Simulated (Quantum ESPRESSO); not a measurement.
# Effective band structure of ZnCd7S8 (Cd on 88 % of the Zn sites, one arrangement), part 3 of 5

Aim: the bands of ZnCd7S8 (Cd on 88 % of the Zn sites, one arrangement) unfolded onto the small cell's zone, to see what the second element does to them. Spin–orbit coupling is left out of the bands unless a step names it.

Quantum ESPRESSO 7.5; DFT, LDA, plane waves, ultrasoft GBRV pseudopotentials, scalar-relativistic.

So far, gap on the k-mesh (eV): step 2 (relaxing the atoms) 0.901.

The structure was built from a prototype and need not be the compound's stable phase.

**4. Projected DOS and spectra**

projwfc.x splits the states by atom and shell, which the spectra need, since each shell has its own cross section.

Contents of projwfc.in:

```
&projwfc
  prefix = 'pes'
  outdir = './tmp'
  filpdos = 'pes'
  ngauss = 0
  degauss = 0.00735
  DeltaE = 0.05
  Emin = -24.02
  Emax = 17.98
/
```

Launch:

```
$ OMP_NUM_THREADS=1 mpirun -n 8 projwfc.x -in projwfc.in > projwfc.out
```

The log of the run:

```text
[banner, memory and clock lines left out]
Program PROJWFC v.7.5 starts

          URL

     ./tmp/pes.save/

     IMPORTANT: XC functional enforced from input :
     Exchange-correlation= PZ
                           (   1   1   0   0   0   0   0)
     Any further DFT definition will be discarded
     Please, verify this is what you really want

     Check: negative core charge=   -0.000001

     negative rho (up, down):  1.580E-01 0.000E+00

     Gaussian broadening (read from input): ngauss,degauss=   0    0.007350

     Calling projwave ....
     one sub-group per band group will be used

     linear algebra parallelized on   4 procs

  Problem Sizes
  natomwfc =          108
  nx       =           54
  nbnd     =           96
  nkstot   =            8
  npwx     =         1393
  nkb      =          288

     Atomic states used for projection
     (read from pseudopotential files):

     state #   1: atom   1 (Cd ), wfc  1 (l=2 m= 1)
     state #   2: atom   1 (Cd ), wfc  1 (l=2 m= 2)
     state #   3: atom   1 (Cd ), wfc  1 (l=2 m= 3)
     state #   4: atom   1 (Cd ), wfc  1 (l=2 m= 4)
     state #   5: atom   1 (Cd ), wfc  1 (l=2 m= 5)
     state #   6: atom   1 (Cd ), wfc  2 (l=0 m= 1)
     state #   7: atom   1 (Cd ), wfc  3 (l=1 m= 1)
     state #   8: atom   1 (Cd ), wfc  3 (l=1 m= 2)
     state #   9: atom   1 (Cd ), wfc  3 (l=1 m= 3)
     state #  10: atom   2 (Cd ), wfc  1 (l=2 m= 1)
     state #  11: atom   2 (Cd ), wfc  1 (l=2 m= 2)
     state #  12: atom   2 (Cd ), wfc  1 (l=2 m= 3)
     state #  13: atom   2 (Cd ), wfc  1 (l=2 m= 4)
     state #  14: atom   2 (Cd ), wfc  1 (l=2 m= 5)
     state #  15: atom   2 (Cd ), wfc  2 (l=0 m= 1)
     state #  16: atom   2 (Cd ), wfc  3 (l=1 m= 1)
[...]
state #  19: atom   3 (Zn ), wfc  1 (l=0 m= 1)
     state #  20: atom   3 (Zn ), wfc  2 (l=1 m= 1)
     state #  21: atom   3 (Zn ), wfc  2 (l=1 m= 2)
     state #  22: atom   3 (Zn ), wfc  2 (l=1 m= 3)
     state #  23: atom   3 (Zn ), wfc  3 (l=2 m= 1)
     state #  24: atom   3 (Zn ), wfc  3 (l=2 m= 2)
     state #  25: atom   3 (Zn ), wfc  3 (l=2 m= 3)
     state #  26: atom   3 (Zn ), wfc  3 (l=2 m= 4)
     state #  27: atom   3 (Zn ), wfc  3 (l=2 m= 5)
     state #  28: atom   3 (Zn ), wfc  4 (l=0 m= 1)
     state #  29: atom   3 (Zn ), wfc  5 (l=1 m= 1)
     state #  30: atom   3 (Zn ), wfc  5 (l=1 m= 2)
     state #  31: atom   3 (Zn ), wfc  5 (l=1 m= 3)
[...]
state #  69: atom   8 (Cd ), wfc  1 (l=2 m= 2)
     state #  70: atom   8 (Cd ), wfc  1 (l=2 m= 3)
     state #  71: atom   8 (Cd ), wfc  1 (l=2 m= 4)
     state #  72: atom   8 (Cd ), wfc  1 (l=2 m= 5)
     state #  73: atom   8 (Cd ), wfc  2 (l=0 m= 1)
     state #  74: atom   8 (Cd ), wfc  3 (l=1 m= 1)
     state #  75: atom   8 (Cd ), wfc  3 (l=1 m= 2)
     state #  76: atom   8 (Cd ), wfc  3 (l=1 m= 3)
     state #  77: atom   9 (S  ), wfc  1 (l=0 m= 1)
     state #  78: atom   9 (S  ), wfc  2 (l=1 m= 1)
     state #  79: atom   9 (S  ), wfc  2 (l=1 m= 2)
     state #  80: atom   9 (S  ), wfc  2 (l=1 m= 3)
     state #  81: atom  10 (S  ), wfc  1 (l=0 m= 1)
     state #  82: atom  10 (S  ), wfc  2 (l=1 m= 1)
     state #  83: atom  10 (S  ), wfc  2 (l=1 m= 2)
     state #  84: atom  10 (S  ), wfc  2 (l=1 m= 3)
     state #  85: atom  11 (S  ), wfc  1 (l=0 m= 1)
     state #  86: atom  11 (S  ), wfc  2 (l=1 m= 1)
     state #  87: atom  11 (S  ), wfc  2 (l=1 m= 2)
     state #  88: atom  11 (S  ), wfc  2 (l=1 m= 3)
     state #  89: atom  12 (S  ), wfc  1 (l=0 m= 1)
     state #  90: atom  12 (S  ), wfc  2 (l=1 m= 1)
     state #  91: atom  12 (S  ), wfc  2 (l=1 m= 2)
     state #  92: atom  12 (S  ), wfc  2 (l=1 m= 3)
[...]
state # 101: atom  15 (S  ), wfc  1 (l=0 m= 1)
     state # 102: atom  15 (S  ), wfc  2 (l=1 m= 1)
     state # 103: atom  15 (S  ), wfc  2 (l=1 m= 2)
     state # 104: atom  15 (S  ), wfc  2 (l=1 m= 3)
     state # 105: atom  16 (S  ), wfc  1 (l=0 m= 1)
     state # 106: atom  16 (S  ), wfc  2 (l=1 m= 1)
     state # 107: atom  16 (S  ), wfc  2 (l=1 m= 2)
     state # 108: atom  16 (S  ), wfc  2 (l=1 m= 3)

 k =   0.0000000000  0.0000000000  0.0000000000
==== e(   1) =  -118.63624 eV ====
     psi = 0.995*[#  19]
    |psi|^2 = 1.000
==== e(   2) =   -73.26996 eV ====
     psi = 0.333*[#  20]+0.333*[#  21]+0.333*[#  22]
    |psi|^2 = 1.000
==== e(   3) =   -73.26996 eV ====
     psi = 0.333*[#  20]+0.333*[#  21]+0.333*[#  22]
    |psi|^2 = 1.000
==== e(   4) =   -73.26996 eV ====
     psi = 0.333*[#  20]+0.333*[#  21]+0.333*[#  22]
    |psi|^2 = 1.000
==== e(   5) =    -6.99838 eV ====
     psi = 0.104*[#  77]+0.104*[#  85]+0.104*[#  89]+0.104*[# 101]+0.075*[#  81]
          +0.075*[#  93]+0.075*[#  97]+0.075*[# 105]+0.059*[#  28]+0.032*[#   6]
          +0.032*[#  15]+0.032*[#  37]+0.032*[#  46]+0.032*[#  64]+0.032*[#  73]
          +0.030*[#  55]
    |psi|^2 = 0.999
==== e(   6) =    -6.52885 eV ====
     psi = 0.104*[#  81]+0.104*[#  93]+0.104*[#  97]+0.104*[# 105]+0.076*[#  77]
          +0.076*[#  85]+0.076*[#  89]+0.076*[# 101]+0.039*[#  55]+0.037*[#  28]
          +0.019*[#   9]+0.019*[#  17]+0.019*[#  38]+0.019*[#  47]+0.019*[#  66]
          +0.019*[#  76]+0.014*[#   2]+0.014*[#  12]+0.014*[#  36]+0.014*[#  45]
          +0.014*[#  61]+0.014*[#  69]
    |psi|^2 = 0.999
==== e(   7) =    -6.46426 eV ====
     psi = 0.115*[#  81]+0.115*[#  93]+0.115*[#  97]+0.115*[# 105]+0.065*[#  77]
          +0.065*[#  85]+0.065*[#  89]+0.065*[# 101]+0.010*[#   6]+0.010*[#  15]
          +0.010*[#  37]+0.010*[#  46]+0.010*[#  64]+0.010*[#  73]+0.009*[#  56]
          +0.009*[#  57]+0.009*[#  58]+0.008*[#  29]+0.008*[#  30]+0.008*[#  31]
          +0.007*[#   7]+0.007*[#   8]+0.007*[#  16]+0.007*[#  18]+0.007*[#  39]
          +0.007*[#  40]+0.007*[#  48]+0.007*[#  49]+0.007*[#  65]+0.007*[#  67]
          +0.007*[#  74]+0.007*[#  75]+0.006*[#  51]+0.006*[#  52]+0.006*[#  54]
          +0.005*[#   3]+0.005*[#   5]+0.005*[#  11]+0.005*[#  14]+0.005*[#  33]
          +0.005*[#  34]+0.005*[#  42]+0.005*[#  43]+0.005*[#  60]+0.005*[#  63]
          +0.005*[#  70]+0.005*[#  72]+0.002*[#  24]+0.002*[#  25]+0.002*[#  27]

    |psi|^2 = 0.999
==== e(   8) =    -6.46426 eV ====
     psi = 0.115*[#  81]+0.115*[#  93]+0.115*[#  97]+0.115*[# 105]+0.065*[#  77]
          +0.065*[#  85]+0.065*[#  89]+0.065*[# 101]+0.010*[#   6]+0.010*[#  15]
          +0.010*[#  37]+0.010*[#  46]+0.010*[#  64]+0.010*[#  73]+0.009*[#  56]
[...]
|psi|^2 = 0.999
==== e(   9) =    -6.46426 eV ====
     psi = 0.115*[#  81]+0.115*[#  93]+0.115*[#  97]+0.115*[# 105]+0.065*[#  77]
[...]
|psi|^2 = 0.999
==== e(  10) =    -6.31375 eV ====
[...]
+0.001*[# 103]+0.001*[# 104]
[...]
+0.003*[# 104]
[...]
+0.002*[# 106]+0.002*[# 107]+0.002*[# 108]
[...]
+0.002*[# 106]+0.002*[# 107]+0.002*[# 108]
[...]
+0.002*[# 106]+0.002*[# 107]+0.002*[# 108]
[...]
+0.001*[# 107]+0.001*[# 108]
[...]
+0.001*[# 107]+0.001*[# 108]
[...]
+0.002*[#  60]+0.002*[#  63]+0.002*[#  70]+0.002*[#  72]
[...]
+0.002*[#  60]+0.002*[#  63]+0.002*[#  70]+0.002*[#  72]
[...]
+0.002*[#  60]+0.002*[#  63]+0.002*[#  70]+0.002*[#  72]
[...]
+0.016*[#  70]+0.016*[#  72]
[...]
+0.016*[#  70]+0.016*[#  72]
[...]
+0.016*[#  70]+0.016*[#  72]
[...]
+0.001*[# 102]+0.001*[# 103]+0.001*[# 104]
[...]
+0.001*[# 102]+0.001*[# 103]+0.001*[# 104]
[...]
+0.001*[# 102]+0.001*[# 103]+0.001*[# 104]
[...]
+0.004*[#  66]+0.004*[#  76]+0.001*[#  32]+0.001*[#  41]
[...]
+0.002*[#  76]
[...]
+0.002*[#  76]
[...]
+0.002*[#  76]
[...]
+0.001*[#  67]+0.001*[#  74]+0.001*[#  75]
[...]
+0.001*[#  67]+0.001*[#  74]+0.001*[#  75]
[...]
+0.001*[#  67]+0.001*[#  74]+0.001*[#  75]
[...]
+0.008*[#  67]+0.008*[#  74]+0.008*[#  75]
[...]
+0.008*[#  67]+0.008*[#  74]+0.008*[#  75]
[...]
+0.008*[#  67]+0.008*[#  74]+0.008*[#  75]
[...]
+0.003*[#  10]+0.003*[#  59]+0.003*[#  68]
[...]
+0.001*[#  41]
[...]
+0.001*[#  41]
[...]
+0.002*[#  51]+0.002*[#  52]+0.002*[#  54]
[...]
+0.002*[#  51]+0.002*[#  52]+0.002*[#  54]
[...]
+0.002*[#  51]+0.002*[#  52]+0.002*[#  54]
[...]
+0.001*[#   1]+0.001*[#  10]+0.001*[#  59]+0.001*[#  68]
[...]
+0.001*[#   1]+0.001*[#  10]+0.001*[#  59]+0.001*[#  68]
[...]
+0.001*[#   1]+0.001*[#  10]+0.001*[#  59]+0.001*[#  68]
[...]
+0.001*[#  66]+0.001*[#  76]
[...]
+0.001*[#  66]+0.001*[#  76]
[...]
+0.001*[#  66]+0.001*[#  76]
[...]
+0.001*[#  46]+0.001*[#  64]+0.001*[#  73]
[...]
+0.001*[#  13]+0.001*[#  62]+0.001*[#  71]
[...]
+0.003*[# 102]+0.003*[# 103]+0.003*[# 104]
[...]
+0.003*[# 102]+0.003*[# 103]+0.003*[# 104]
[...]
+0.003*[# 102]+0.003*[# 103]+0.003*[# 104]
[...]
k =   0.1767766953  0.1767766953 -0.1767766953
[...]
psi = 0.995*[#  19]
[...]
psi = 0.333*[#  20]+0.333*[#  21]+0.333*[#  22]
[...]
psi = 0.333*[#  20]+0.333*[#  21]+0.333*[#  22]
[...]
psi = 0.333*[#  20]+0.333*[#  21]+0.333*[#  22]
[...]
+0.001*[#  27]
[...]
+0.001*[#  27]
[...]
+0.003*[#  25]+0.003*[#  27]
[...]
+0.001*[#  64]+0.001*[#  73]
[...]
+0.001*[#  64]+0.001*[#  73]
[...]
+0.001*[# 104]
[...]
+0.001*[# 104]
[...]
+0.002*[# 103]+0.002*[# 104]+0.001*[#  28]
[...]
+0.002*[#  92]+0.002*[# 102]+0.002*[# 103]+0.002*[# 104]
[...]
+0.002*[#  92]+0.002*[# 102]+0.002*[# 103]+0.002*[# 104]
[...]
+0.002*[# 104]
[...]
+0.002*[# 104]
[...]
+0.001*[#  25]+0.001*[#  27]
[...]
+0.001*[#  25]+0.001*[#  27]
[...]
+0.002*[# 108]+0.002*[#  24]+0.002*[#  25]+0.002*[#  27]
[...]
+0.001*[# 108]
[...]
+0.001*[# 108]
[...]
+0.002*[#   4]+0.002*[#  13]+0.002*[#  62]+0.002*[#  71]
[...]
+0.001*[#  86]+0.001*[#  87]+0.001*[#  88]+0.001*[#  90
[... cut ...]
[# 102]+0.018*[# 103]+0.018*[# 104]
[...]
+0.002*[#  37]+0.002*[#  46]+0.002*[#  64]+0.002*[#  73]
[...]
+0.002*[#  73]+0.001*[#  51]+0.001*[#  52]+0.001*[#  54]
[...]
k =  -0.7071067812  0.3535533906  0.0000000000
[...]
psi = 0.994*[#  19]
[...]
psi = 0.333*[#  20]+0.333*[#  21]+0.333*[#  22]
[...]
psi = 0.333*[#  20]+0.333*[#  21]+0.333*[#  22]
[...]
psi = 0.333*[#  20]+0.333*[#  21]+0.333*[#  22]
[...]
+0.001*[#  36]+0.001*[#  45]+0.001*[#  61]+0.001*[#  69]
[...]
+0.002*[#  47]+0.002*[#  66]+0.002*[#  76]
[...]
+0.001*[#  74]+0.001*[#  75]
[...]
+0.001*[#  70]+0.001*[#  72]
[...]
+0.002*[#  64]+0.002*[#  73]
    |psi|^2 = 0.999
==== e(  10) =    -6.37060 eV ====
     psi = 0.134*[#  81]+0.134*[#  93]+0.134*[#  97]+0.134*[# 105]+0.043*[#  77]
[...]
+0.001*[#  25]+0.001*[#  27]
    |psi|^2 = 0.999
==== e(  11) =    -6.34734 eV ====
     psi = 0.159*[#  77]+0.159*[#  85]+0.159*[#  89]+0.159*[# 101]+0.020*[#  29]
[...]
+0.001*[#  64]+0.001*[#  73]
    |psi|^2 = 0.999
==== e(  12) =    -6.34569 eV ====
     psi = 0.158*[#  77]+0.158*[#  85]+0.158*[#  89]+0.158*[# 101]+0.021*[#  81]
[...]
+0.001*[#  52]+0.001*[#  54]
    |psi|^2 = 0.999
==== e(  13) =    -2.14886 eV ====
     psi = 0.060*[#   3]+0.060*[#   5]+0.060*[#  11]+0.060*[#  14]+0.060*[#  33]
[...]
|psi|^2 = 0.999
==== e(  14) =    -2.14195 eV ====
     psi = 0.083*[#  51]+0.083*[#  52]+0.083*[#  54]+0.068*[#   2]+0.068*[#  12]
[...]
+0.001*[# 103]+0.001*[# 104]
    |psi|^2 = 0.998
==== e(  15) =    -2.13022 eV ====
     psi = 0.060*[#   2]+0.060*[#  12]+0.060*[#  36]+0.060*[#  45]+0.060*[#  61]
[...]
+0.002*[# 103]+0.002*[# 104]
    |psi|^2 = 0.999
==== e(  16) =    -2.12424 eV ====
     psi = 0.053*[#   2]+0.053*[#  12]+0.053*[#  36]+0.053*[#  45]+0.053*[#  61]
[...]
+0.047*[#  63]+0.047*[#  70]+0.047*[#  72]+0.015*[#  50]+0.015*[#  53]
          +0.005*[#  82]+0.005*[#  83]+0.005*[#  84]+0.005*[#  94]+0.005*[#  95]
          +0.005*[#  96]+0.005*[#  98]+0.005*[#  99]+0.005*[# 100]+0.005*[# 106]
          +0.005*[# 107]+0.005*[# 108]+0.004*[#  55]
    |psi|^2 = 0.998
==== e(  17) =    -2.11190 eV ====
     psi = 0.048*[#   2]+0.048*[#  12]+0.048*[#  36]+0.048*[#  45]+0.048*[#  61]
          +0.048*[#  69]+0.040*[#  51]+0.040*[#  52]+0.040*[#  54]+0.037*[#   3]
          +0.037*[#   5]+0.037*[#  11]+0.037*[#  14]+0.037*[#  33]+0.037*[#  34]
          +0.037*[#  42]+0.037*[#  43]+0.037*[#  60]+0.037*[#  63]+0.037*[#  70]
          +0.037*[#  72]+0.016*[#  50]+0.016*[#  53]+0.004*[#  32]+0.004*[#  41]
          +0.004*[#   4]+0.004*[#  13]+0.004*[#  62]+0.004*[#  71]+0.004*[#  82]
          +0.004*[#  83]+0.004*[#  84]+0.004*[#  94]+0.004*[#  95]
```

Wall time 2.1 s (8 MPI ranks of Arm Neoverse V1, shared host); 17 s of CPU time.

Numbers from this step:

| Property | Result |
| --- | --- |
| zero of energy | valence-band maximum |
| gap from the DOS mesh | 0.901 eV |
| share of occupied states in no projected shell | 0.002 of the occupied states in the window |

The DOS has structure finer than the step of the table below, so its rows give means over 2 eV, whole bins alone (the curve runs from -14.2 to 6.26 eV). Peaks (eV: height): total -11.9: 43.5, -7.5: 116, -7.2: 114, -6.0: 47.1; Cd 4d -7.5: 107, -7.2: 112; S 3p -4.0: 9.59, -1.8: 13.7, -1.3: 14.6, -1.0: 13.4; S 3s -11.9: 30.8; Zn 3d -6.0: 42.8.

Table of DOS by E, zero at the valence-band maximum; means over each step; 7 of 9 lines; values in states/eV/cell:

```tsv
E (eV)	total	Cd 4d	S 3p	S 3s	Zn 3d	Cd 5p	Cd 5s
-12	8.00	0.550	0.0134	5.65	0.0383	1.08	0.360
-10	0	0	0	0	0	0	0
-8	31.9	30.2	1.17	0.101	0.134	0.120	0.0885
-6	8.08	2.86	0.212	0.193	4.60	0.122	0.0624
-4	6.71	0.312	3.79	0.172	0.0730	0.428	1.59
-2	12.8	0.628	9.06	0.160	0.109	2.09	0.424
0	4.47	0.280	3.67	0.0165	0.0281	0.416	0.0369
2	1.04	0.00347	0.200	0.184	6.7e-4	0.151	0.376
4	8.42	0.0444	1.57	0.845	0.00427	2.14	2.48
```

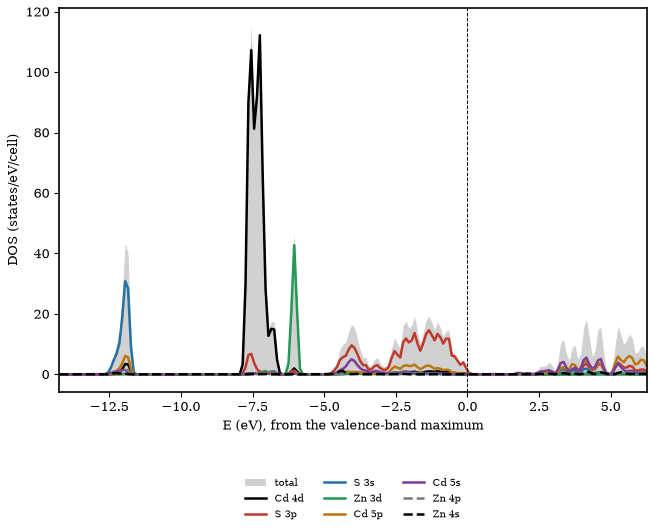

DOS, plotted against E.

Sums over each group's atoms; a table of it gives point samples, which can step over narrow peaks. Table of DOS of the group by E, zero at the valence-band maximum; 7 of 13 lines; values in states/eV:

```tsv
E (eV)	Cd1: Cd 4d	S10: S 3p	S9: S 3p	Zn3: Zn 3d	Cd6: Cd 4d	Cd1: Cd 5p	S10: S 3s
-12.5	0.0427	0.00198	0.00350	0.00130	0.00540	0.196	0.651
-10.0	0	0	0	0	0	0	0
-7.5	81.6	2.77	2.02	0.167	11.4	0.270	0.0328
-5.0	5.2e-4	0.00344	0.0226	0	0	0.00686	8.2e-5
-2.5	0.397	2.73	3.57	0.0940	0.0591	1.78	0.0757
0.0	0.0921	0.786	0.576	0.0111	0.0212	0.0485	2.6e-5
2.5	0.00339	0.127	0.165	7.2e-4	3.2e-4	0.226	0.122
5.0	0.00596	0.110	0.133	5.4e-4	0.00139	0.351	0.0196
```

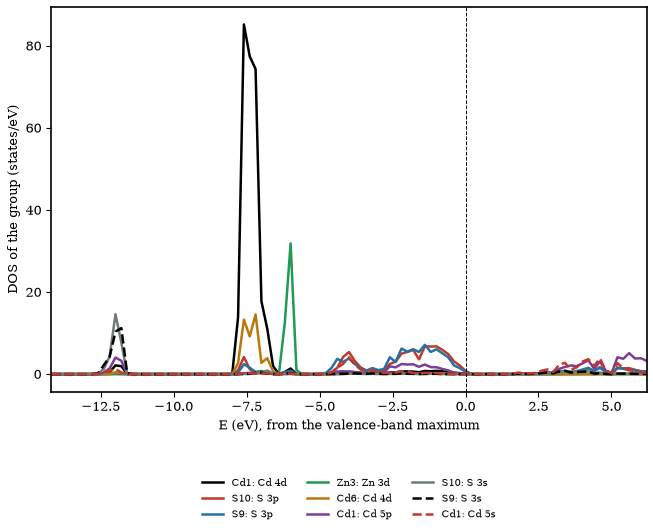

DOS of the group against E.

This run's widths, added to any smearing of the DOS itself: Gaussian 0.2 eV, Lorentzian 0.1 eV. The intensity by binding energy, zero at the valence-band maximum; values in % of the maximum within 13 eV:

```tsv
binding energy (eV)	21.2 eV	60 eV	600 eV	1486.7 eV	9251.7 eV
-1	0.167	0.0387	0.0504	0.0425	0.0544
0	2.87	0.401	0.570	0.438	0.444
1	18.2	2.31	3.45	2.68	3.58
2	17.1	2.14	3.31	2.64	4.54
3	3.94	0.749	1.12	1.01	2.75
4	12.0	1.71	2.84	2.56	10.0
5	0.730	0.363	0.492	0.394	0.573
6	12.2	11.9	25.0	12.1	5.72
7	38.0	38.8	39.3	39.0	40.0
8	7.01	6.82	6.85	6.82	6.83
9	0.535	0.520	0.539	0.529	0.567
10	0.206	0.204	0.223	0.223	0.306
11	-	0.152	0.211	0.233	0.594
12	-	4.62	9.41	11.8	44.2
13	-	0.0873	0.143	0.167	0.537
14	-	0.0412	0.0550	0.0591	0.141
```

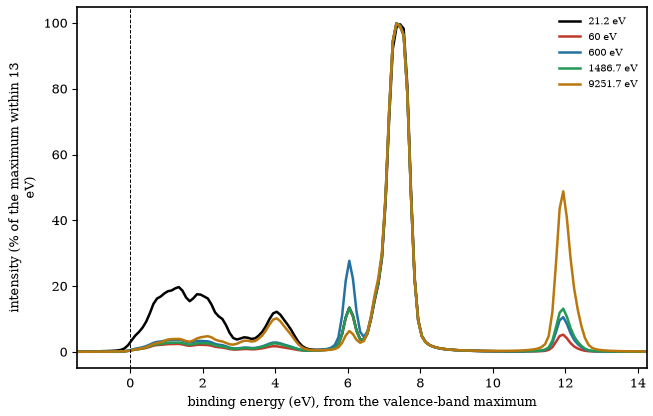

Intensity, plotted against binding energy.

Maxima picked by a test of local sharpness, so broad peaks and shoulders can be missing; peaks within 0.45 eV of a curve's cut are left out. Valence peaks, by row:

```tsv
photon energy (eV)	binding energy (eV)	height (% of the maximum within 13 eV)	main shell	its share (%)
21.2	7.469	100	Cd 4d	94.26
21.2	6.069	13.56	Zn 3d	76.79
21.2	4.019	12.27	S 3p	91.77
21.2	3.169	4.475	S 3p	86.22
21.2	1.869	17.67	S 3p	91.23
21.2	1.319	19.76	S 3p	91.89
60	11.92	5.366	Cd 4d	52.17
60	7.319	100	Cd 4d	99.57
60	6.069	13.21	Zn 3d	83.48
600	11.92	10.77	S 3s	69.68
600	7.319	100	Cd 4d	99.06
600	6.069	27.78	Zn 3d	91.68
1487	11.92	13.38	S 3s	74.87
1487	7.319	100	Cd 4d	99.38
1487	6.069	13.41	Zn 3d	82.77
9252	11.92	49.47	S 3s	87.03
9252	7.319	100	Cd 4d	98.59
9252	6.069	6.392	Zn 3d	53.09
9252	4.019	10.28	Cd 5s	76.8
9252	2.119	4.757	Cd 5s	28.68
```

(Continued in part 4 of 5.)

[Logs are printed without paths, hosts, clocks, repeated set-up lines and the standing remarks that a program may print on its own settings, such as how far it seeks lower states.]

[Hosts, paths, dates, database ids (printed as entryN), source tags and the programs' standing remarks are cut or masked in the printed files.]

[Maps of the electrostatic potential energy from the unnamed code leave out the sawtooth potential of an applied field or a dipole correction, so their vacuum need not be flat; work functions include it.]
